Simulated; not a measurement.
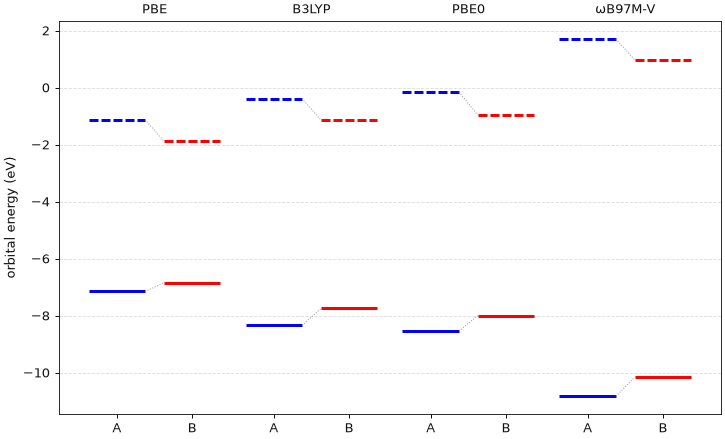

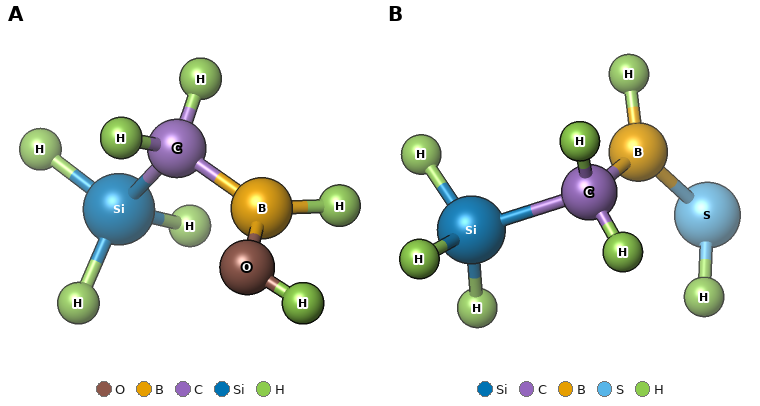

One change: A, CH₇BOSi (SMILES OBC[SiH3]), becomes B, CH₇BSSi (SMILES [SiH3]CBS). OH on B is replaced by SH. HOMO (solid) and LUMO (dashed) computed in def2-TZVPP at PBE0-D4/def2-TZVP geometries, both minima by their frequencies, gas phase. Empty levels above zero depend strongly on the basis.

What does the change do to HOMO and LUMO?

Answer. PBE: the HOMO rises by 0.31 eV, the LUMO falls by 0.76 eV, and the separation goes from 6.03 to 4.96 eV. B3LYP: the HOMO rises by 0.59 eV, the LUMO falls by 0.75 eV, and the separation goes from 7.95 to 6.61 eV. PBE0: the HOMO rises by 0.55 eV, the LUMO falls by 0.80 eV, and the separation goes from 8.38 to 7.03 eV. ωB97M-V: the HOMO rises by 0.66 eV, the LUMO falls by 0.73 eV, and the separation goes from 12.53 to 11.13 eV.

Do the functionals agree on the effect?

Answer. They agree on the direction for both levels; the HOMO shift lies between 0.31 and 0.66 eV and the LUMO shift between −0.80 and −0.73 eV, while the separations themselves differ by up to 6.5 eV between functionals.

Note: one conformer of each flexible molecule.
